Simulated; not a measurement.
# Run report: AlV, single-point calculation

System: AlV (disordered cell, 18 atoms in the cell).
Method: DFT PBE, scalar-relativistic, plane waves, PAW, no spin polarisation.

It belongs to a series of runs on one base structure; here: last frame at 2510 K on a finer mesh. Figures and captions count atoms from 1; the log counts them from 0 in places.

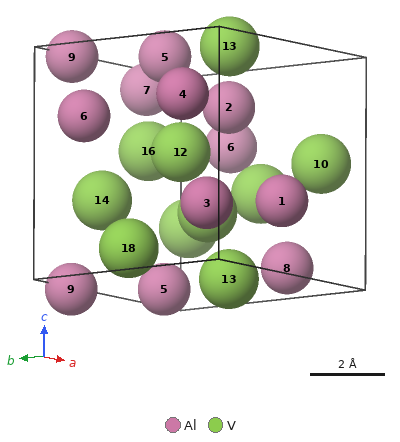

The input geometry (spheres-only view of the cell of the calculation, seen at an oblique angle; atoms are numbered from 1 in the order of the input).

**Input file**
```yaml
crystal:
  lattice:
    - [6.546319, 0.21854, 0.016645]
    - [0.21854, 6.636085, 0.076661]
    - [0.016645, 0.076661, 6.382218]
  atoms:
    - { symbol: Al, position: [0.5057877361, 0.0604373488, 0.3231946553] }
    - { symbol: Al, position: [0.6385763815, 0.4551485359, 0.7767602716] }
    - { symbol: Al, position: [0.1834892482, 0.2113132637, 0.2853817789] }
    - { symbol: Al, position: [0.0511827802, 0.2388988137, 0.7394616743] }
    - { symbol: Al, position: [0.5086048376, 0.6986323945, 0.9994863596] }
    - { symbol: Al, position: [0.0156736871, 0.7434959196, 0.6826981667] }
    - { symbol: Al, position: [0.7171557935, 0.9635868224, 0.9087096492] }
    - { symbol: Al, position: [0.7982722585, 0.2638964387, 0.0915114623] }
    - { symbol: Al, position: [0.1997887136, 0.9557966749, 0.9811660356] }
    - { symbol: V, position: [0.8221120499, 0.1003559498, 0.5277993751] }
    - { symbol: V, position: [0.8369976254, 0.8278734302, 0.3165262608] }
    - { symbol: V, position: [0.3367543055, 0.4753617667, 0.5465500204] }
    - { symbol: V, position: [0.4216262175, 0.2791232459, 0.9950619302] }
    - { symbol: V, position: [0.2232521364, 0.8091897727, 0.3530522099] }
    - { symbol: V, position: [0.5073092166, 0.4649874303, 0.3091150712] }
    - { symbol: V, position: [0.5411826658, 0.8118015415, 0.6072086972] }
    - { symbol: V, position: [0.8558203352, 0.4524813333, 0.4343529605] }
    - { symbol: V, position: [0.0916835131, 0.5592254231, 0.1083837677] }
basis:
  ecutwfc: 420
kpoints:
  mp_grid: { grid: [4, 4, 4] }
hamiltonian:
  xc: pbe
scf:
  occupations: { method: fermi_dirac, width: 0.2163 }
output:
  forces: true
  stress: true
  eigenvalues: true
  populations: true
  write_density: true
  write_potential: true
  elf: true
  volumetric_format: npy
```

Command:
```bash
dft run input.yaml --threads 2 --pin off --max-ram 5120MiB --backend cpu --events-out ev --progress --plain --runs-dir out
```

**What the program printed**
```
band count auto-derived: 94 (N_el = 144.0; filled up to band 72; 90 by the electrons, moments and atoms)
Engine: dft, x86_64-unknown-linux-gnu
Pseudopotentials: kind: paw
Pseudopotential: Al, paw, valence charge 3, recommended cutoff 420 eV (normal), Al.paw
Pseudopotential: V, paw, valence charge 13, recommended cutoff 420 eV (normal), V.paw
Functional definition: PBE
  parameter kappa = 0.804
  parameter beta = 0.06672455060314922
  exchange = pbe_x(kappa = kappa, mu = beta*pi^2/3)
  correlation = pbe_c(beta = beta)
Crystal: 18 atoms, lattice volume = 276.911 Å³
Basis set: ecut = 420 eV, 5403 PW (Γ), exchange–correlation on 90×90×90 points (8 copies of the dense FFT grid, shifted against one another)
Bands: 94, of which v1, the nominal top of the filled ones, is band 72 counted from 1 (71 counted from 0)
Symmetry: 1 space group operations
Space group: P1 (ITA 1), of the structure as read, at distance tolerance 6.5e-5 Å
k-points: 36 of 64 (time reversal used)
Non-local potential: Al, projectors of the file, l = 0: 2, l = 1: 2, l = 2: 1
Non-local potential: V, projectors of the file, l = 0: 3, l = 1: 2, l = 2: 3, l = 3: 1
PAW form: soft (Blöchl's): semilocal exchange-correlation on the pseudo side does not see the compensation charge
PAW one-centre angular grid: Al, 110 points (default); XC on 64 Gauss nodes
PAW one-centre angular grid: V, 590 points (default); XC on 64 Gauss nodes
Initial density: superposition of atomic densities (neutral atoms: chi_scale 0, normalization atom), corrected by the library's trained network
Initial wavefunctions: pseudopotential atomic-orbital guess
Functional: x = pbe(κ = 0.804, μ = 0.2195149727645171), c = pbe(β = 0.06672455060314922)
SCF iter   1: F=—  HF=-31043.171029 eV  |F-HF|=—  |Δ(HF+E_count)|=         —  Δρ=1.29e-2  dr2=9.00e-1  ethr=1.77e-3  ⟨swp⟩=6.4  Hψ=12828  notcnv=0
preconditioner: auto → Kerker (q_TF=auto, 2.447 Å⁻¹)  [metal: Δε(μ)=0.005 eV  Ē_g=4.008 eV  σ=0.216 eV  W_gap=0.01  n_scr=80 (ndim 8)  ℏωp=18.9 eV  f_vac=0.000  D(μ)=17.32/eV (n_scr^D=178)]
SCF iter   2: F=—  HF=-31043.124859 eV  |F-HF|=—  |Δ(HF+E_count)|=   4.62e-2  Δρ=5.96e-3  dr2=2.06e-1  ethr=6.25e-4  ⟨swp⟩=1.0  Hψ=3924  notcnv=0
SCF iter   3: F=—  HF=-31043.111715 eV  |F-HF|=—  |Δ(HF+E_count)|=   1.31e-2  Δρ=1.14e-3  dr2=4.36e-3  ethr=1.43e-4  ⟨swp⟩=1.0  Hψ=3384  notcnv=0
SCF iter   4: F=—  HF=-31043.111339 eV  |F-HF|=—  |Δ(HF+E_count)|=   3.76e-4  Δρ=3.96e-4  dr2=4.98e-4  ethr=3.02e-6  ⟨swp⟩=2.0  Hψ=4513  notcnv=0
SCF iter   5: F=—  HF=-31043.111299 eV  |F-HF|=—  |Δ(HF+E_count)|=   4.07e-5  Δρ=1.09e-4  dr2=5.60e-5  ethr=3.46e-7  ⟨swp⟩=2.5  Hψ=5349  notcnv=0
SCF iter   6: F=—  HF=-31043.111299 eV  |F-HF|=—  |Δ(HF+E_count)|=   4.70e-7  Δρ=3.52e-5  dr2=6.40e-6  ethr=3.89e-8  ⟨swp⟩=2.0  Hψ=4665  notcnv=0
SCF iter   7: F=—  HF=-31043.111299 eV  |F-HF|=—  |Δ(HF+E_count)|=   5.64e-7  Δρ=1.24e-5  dr2=7.06e-7  ethr=4.44e-9  ⟨swp⟩=2.2  Hψ=4598  notcnv=0
SCF iter   8: F=—  HF=-31043.111298 eV  |F-HF|=—  |Δ(HF+E_count)|=   5.52e-8  Δρ=5.23e-6  dr2=1.40e-7  ethr=6.94e-11  ⟨swp⟩=8.1  Hψ=21456  notcnv=0
SCF iter   9: F=-31043.111298 eV  HF=-31043.111298 eV  |F-HF|=3.09e-9  |Δ(HF+E_count)|=   9.96e-9  Δρ=1.23e-6  dr2=6.52e-9  ethr=6.94e-11  ⟨swp⟩=7.1  Hψ=18696  notcnv=0
SCF 1 converged in 9 iterations: F = -31043.111298 eV  dr2 = 6.52e-9
  greatest PAW one-centre occupation: 1.000 electrons in one spin orbital (limit 2), on the V atom at site 10 (counted from 0), in its partial waves of l = 0
```

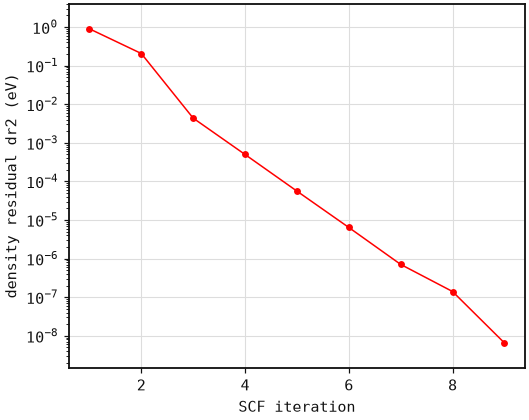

Convergence of the self-consistent field: density residual dr2 against the SCF iteration. The residual falls at every step.

```
SCF converged after 9 iterations
Free energy (F): -31043.111298 eV
Harris-Foulkes:  -31043.111298 eV  (|F-HF|=3.09e-9)
Internal energy: -31040.422402 eV  (E = F + TS)
E sigma→0 (E₀):  -31041.766850 eV
Entropy (-TS):   -2.688897 eV (-149.383 meV/atom)
Fermi energy:    11.241647 eV
--- Per-component energies (eV) ---
  E_band       = -1754.997589
  E_kinetic    = 3252.956128
  E_local      = -14989.312282  (includes V_loc(G=0)·N_el)
  E_nonlocal   = -289.854602
  E_hartree    = 6930.082526
  E_xc         = -1532.344067
  E_vxc        = -1749.415177  (∫ρ·V_xc dr)
  E_paw        = -14239.006517  (= ΣΔE_a)
  E_vpaw       = -1839.537509  (= ΣTr[D̂ρ^β])
  E_aug_tail   = 0.002384  (compensation charges beyond the density's cutoff)
  E_ewald      = -10172.945971
  E_smearing   = -2.688897  (= −TS)
  E_closure    = -0.000000  (closes the sum)
  Σ components = -31043.111298   (vs F -31043.111298, Δ=0.00e0)
--- Forces (eV/Å), atoms counted from 1 ---
  atom   1  Al     1.49735932     0.12265639    -0.67821243
  atom   2  Al     3.10089019    -1.00954448    -2.44296557
  atom   3  Al    -3.37416172     0.76512852     1.13976031
  atom   4  Al     2.16777833     1.86828022     1.62039852
  atom   5  Al    -1.92392186     0.06181823     2.06396805
  atom   6  Al    -0.41812917    -0.48126479     0.60832843
  atom   7  Al     1.09503013     0.55849900    -0.31640832
  atom   8  Al     1.04813004     0.44800928     1.81006287
  atom   9  Al    -0.67808377    -0.60256453    -0.52185967
  atom  10  V     -1.42744949    -0.53531273    -1.22417489
  atom  11  V      0.10885317    -0.92211522    -1.06089551
  atom  12  V     -2.33732860    -0.04620539     2.54076465
  atom  13  V     -2.09046179    -0.55404128    -1.77187258
  atom  14  V     -0.09996745    -0.63839160     0.00051540
  atom  15  V      0.22372687    -0.18467854    -1.26210513
  atom  16  V      0.08917789    -0.92721807    -0.08610020
  atom  17  V      2.50596642     1.74811398     0.27342492
  atom  18  V      0.51261270     0.32881606    -0.69264910
  max |Σ_I F_I| component: 2.12e-5 eV/Å
--- Stress (GPa, compression-positive) ---
        6.380541       0.763819       2.533429
        0.763819       7.853486      -0.567782
        2.533429      -0.567782      13.618328
  P = ⅓ Tr σ = 9.2841 GPa (92.841 kbar)
--- Band table (eV; the first three rows and the last of 36) ---
  k-point 0: bands = ["-52.8228", "-52.7850", "-52.6815", "-52.6132", "-52.4763", "-52.4473", "-52.3930", "-52.3790", "-51.7993", "-27.9175", "-26.8542", "-26.7871", "-26.7438", "-26.7161", "-26.6850", "-26.6488", "-26.6294", "-26.5969", "-26.5863", "-26.4886", "-26.4582", "-26.3907", "-26.3681", "-26.3482", "-26.3399", "-26.3207", "-26.3039", "-26.2727", "-26.2505", "-26.2218", "-26.1670", "-26.1373", "-25.8231", "-25.8059", "-25.7526", "-24.6082", "1.6849", "4.2126", "4.5444", "4.8554", "5.1520", "5.6842", "6.5461", "7.0484", "7.3050", "7.6572", "7.7614", "7.9084", "8.2338", "8.2783", "8.6162", "8.7397", "8.8434", "8.9837", "9.1729", "9.2033", "9.4314", "9.5834", "9.6340", "9.9091", "9.9475", "10.0375", "10.1464", "10.2459", "10.3822", "10.5476", "10.7067", "10.8481", "10.9364", "10.9838", "11.0575", "11.0617", "11.1872", "11.3346", "11.4367", "11.6171", "11.8479", "11.8751", "12.1097", "12.2133", "12.3147", "12.4025", "12.4177", "12.5380", "12.7227", "12.8103", "12.8686", "13.0057", "13.1179", "13.1842", "13.3078", "13.4838", "13.6108", "13.6837"]
  k-point 1: bands = ["-52.8228", "-52.7849", "-52.6815", "-52.6132", "-52.4762", "-52.4473", "-52.3933", "-52.3790", "-51.7992", "-27.9180", "-26.8542", "-26.7870", "-26.7438", "-26.7157", "-26.6850", "-26.6489", "-26.6295", "-26.5963", "-26.5861", "-26.4901", "-26.4585", "-26.3903", "-26.3681", "-26.3505", "-26.3367", "-26.3201", "-26.3020", "-26.2774", "-26.2509", "-26.2185", "-26.1671", "-26.1370", "-25.8247", "-25.8061", "-25.7511", "-24.6089", "1.8648", "3.7462", "4.6087", "4.8299", "5.3510", "5.7613", "6.5380", "6.7778", "7.3784", "7.4380", "7.6690", "7.9277", "8.1501", "8.4061", "8.5581", "8.7762", "8.9033", "8.9754", "9.1906", "9.2956", "9.4105", "9.6523", "9.7636", "9.8506", "9.9361", "10.1030", "10.1603", "10.2937", "10.4613", "10.5588", "10.7250", "10.7778", "10.8874", "10.9965", "11.0282", "11.1635", "11.2616", "11.3135", "11.4827", "11.6646", "11.8506", "12.0272", "12.0738", "12.1712", "12.2814", "12.3524", "12.4335", "12.5634", "12.6136", "12.7479", "12.8672", "12.9660", "13.1724", "13.2404", "13.4789", "13.6076", "13.6726", "13.8255"]
  k-point 2: bands = ["-52.8227", "-52.7848", "-52.6815", "-52.6132", "-52.4762", "-52.4473", "-52.3936", "-52.3790", "-51.7991", "-27.9185", "-26.8542", "-26.7868", "-26.7438", "-26.7154", "-26.6850", "-26.6490", "-26.6295", "-26.5957", "-26.5860", "-26.4917", "-26.4588", "-26.3898", "-26.3681", "-26.3521", "-26.3344", "-26.3192", "-26.2987", "-26.2835", "-26.2508", "-26.2156", "-26.1673", "-26.1366", "-25.8263", "-25.8063", "-25.7496", "-24.6096", "2.1453", "3.2068", "4.7088", "4.9329", "5.5606", "5.9577", "6.1138", "6.5292", "7.1264", "7.2768", "7.8787", "8.1224", "8.1704", "8.4032", "8.5201", "8.7691", "8.9831", "9.0122", "9.0923", "9.3411", "9.4537", "9.6976", "9.7612", "9.8973", "9.9995", "10.1208", "10.2979", "10.3576", "10.4908", "10.5148", "10.7151", "10.7735", "10.8026", "10.9617", "11.0688", "11.1642", "11.3016", "11.4043", "11.4936", "11.7619", "11.8886", "11.9772", "12.0987", "12.1548", "12.2476", "12.2824", "12.3761", "12.5262", "12.6562", "12.7705", "12.8305", "12.9751", "13.1809", "13.3669", "13.5255", "13.6250", "13.7752", "13.8428"]
  k-point 35: bands = ["-52.8218", "-52.7850", "-52.6801", "-52.6082", "-52.4805", "-52.4648", "-52.3936", "-52.3646", "-51.7989", "-27.9193", "-26.9155", "-26.7781", "-26.7297", "-26.7132", "-26.6625", "-26.6424", "-26.6118", "-26.5755", "-26.5528", "-26.5026", "-26.4823", "-26.4213", "-26.4005", "-26.3503", "-26.3394", "-26.3223", "-26.3008", "-26.2853", "-26.2512", "-26.2162", "-26.1327", "-26.0544", "-25.8894", "-25.8219", "-25.7413", "-24.6105", "3.2174", "3.2442", "3.7034", "4.4929", "4.8753", "5.1796", "5.9087", "6.0122", "7.8356", "8.1524", "8.3672", "8.5620", "8.5897", "8.8210", "8.9182", "9.0376", "9.0769", "9.2089", "9.2766", "9.4526", "9.4988", "9.7482", "9.7984", "9.8349", "10.0503", "10.1026", "10.1322", "10.2680", "10.3502", "10.3778", "10.5276", "10.6917", "10.7495", "10.8684", "11.0409", "11.1019", "11.2958", "11.4293", "11.5543", "11.6777", "11.8088", "11.9782", "12.0780", "12.1378", "12.2804", "12.3347", "12.4824", "12.5229", "12.7132", "12.8914", "13.0040", "13.0773", "13.2285", "13.2988", "13.4820", "13.6083", "13.6731", "13.7947"]
--- Löwdin populations: 18 sites ---
  site symbol       q [e]
     0     Al      3.3146
     1     Al      3.2940
     2     Al      3.3191
     3     Al      3.2453
     4     Al      3.2682
     5     Al      3.3297
     6     Al      3.2573
     7     Al      3.2114
     8     Al      3.1788
     9      V     12.6213
    10      V     12.5985
    11      V     12.5947
    12      V     12.6134
    13      V     12.6332
    14      V     12.6859
    15      V     12.5437
    16      V     12.6510
    17      V     12.4847
  spilling = 0.008022 (of n_electrons = 144.000000)
```

**File populations.tsv**
```
# site	symbol	l	j	q
# orbitals = lowdin
# n_electrons = 144.000000
# spilling = 0.008022
0	Al	0_3S	-	0.926501
0	Al	1_3P	-	2.388132
1	Al	0_3S	-	0.942866
1	Al	1_3P	-	2.351129
2	Al	0_3S	-	0.892660
2	Al	1_3P	-	2.426448
3	Al	0_3S	-	1.003746
3	Al	1_3P	-	2.241511
4	Al	0_3S	-	0.873040
4	Al	1_3P	-	2.395127
5	Al	0_3S	-	1.035622
5	Al	1_3P	-	2.294109
6	Al	0_3S	-	0.910180
6	Al	1_3P	-	2.347137
7	Al	0_3S	-	0.873992
7	Al	1_3P	-	2.337393
8	Al	0_3S	-	0.934115
8	Al	1_3P	-	2.244709
9	V	0_3S	-	1.967959
9	V	0_4S	-	0.516065
9	V	1_3P	-	5.973377
9	V	2_3D	-	4.163867
10	V	0_3S	-	1.976626
10	V	0_4S	-	0.612365
10	V	1_3P	-	5.980715
10	V	2_3D	-	4.028781
11	V	0_3S	-	1.966038
11	V	0_4S	-	0.511481
11	V	1_3P	-	5.958789
11	V	2_3D	-	4.158375
12	V	0_3S	-	1.968799
12	V	0_4S	-	0.464267
12	V	1_3P	-	5.975703
12	V	2_3D	-	4.204664
13	V	0_3S	-	1.973197
13	V	0_4S	-	0.580790
13	V	1_3P	-	5.980255
13	V	2_3D	-	4.098985
14	V	0_3S	-	1.965276
14	V	0_4S	-	0.540359
14	V	1_3P	-	5.957116
14	V	2_3D	-	4.223108
15	V	0_3S	-	1.972905
15	V	0_4S	-	0.535517
15	V	1_3P	-	5.981810
15	V	2_3D	-	4.053433
16	V	0_3S	-	1.973503
16	V	0_4S	-	0.584837
16	V	1_3P	-	5.978611
16	V	2_3D	-	4.114092
17	V	0_3S	-	1.980787
17	V	0_4S	-	0.555232
17	V	1_3P	-	5.986032
17	V	2_3D	-	3.962649
```

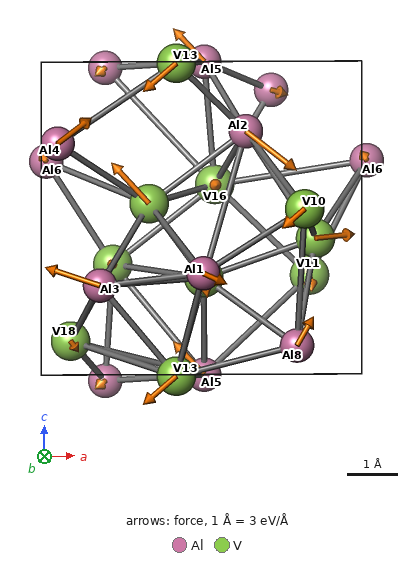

Forces on the atoms as orange arrows (ball-and-stick view of the cell of the calculation, along the b axis; atoms are numbered from 1 in the order of the input). The largest act on Al2 (4.07 eV/Å); Al3 (3.64 eV/Å); V12 (3.45 eV/Å); Al4 (3.29 eV/Å), among others. The geometry is not a stationary point of this energy.

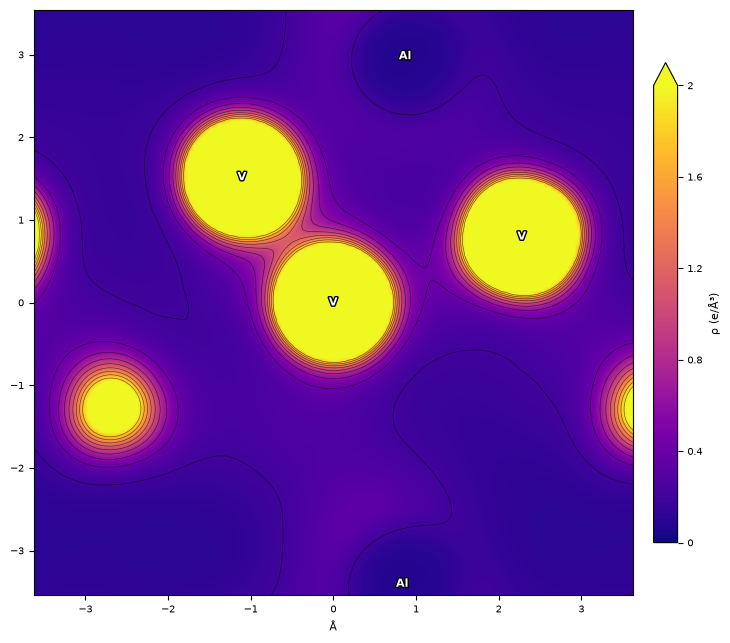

Valence electron density on the (010) plane of the calculation cell. Atoms in the plane: Al and V. V–V (1.88 Å): ρ at the midpoint is about 1.1 e/Å³. Away from the nuclei the density in this plane falls to 0.1 e/Å³ at its lowest. The fields are those of the smooth PAW valence density.

**Results in brief**

```json
{"quantity": "outcome", "value": "converged"}
{"quantity": "electrons treated", "value": "144"}
{"quantity": "free energy", "value": "−31043.1113 eV"}
{"quantity": "Fermi energy", "value": "11.242 eV"}
{"quantity": "gap on the k-point mesh", "value": "none (metallic)"}
{"quantity": "pressure", "value": "9.28 GPa"}
{"quantity": "largest force (length of the vector)", "value": "4.075 eV/Å"}
{"quantity": "hardware", "value": "2 threads of Intel Xeon @ 2.90GHz (Ice Lake), 128 GiB of memory available, shared host"}
{"quantity": "wall time", "value": "50 s (CPU time 98 s)"}
{"quantity": "peak memory", "value": "1.1 GiB"}
```

**Remarks**

The run has no spin polarisation, so a magnetic state may lie lower.
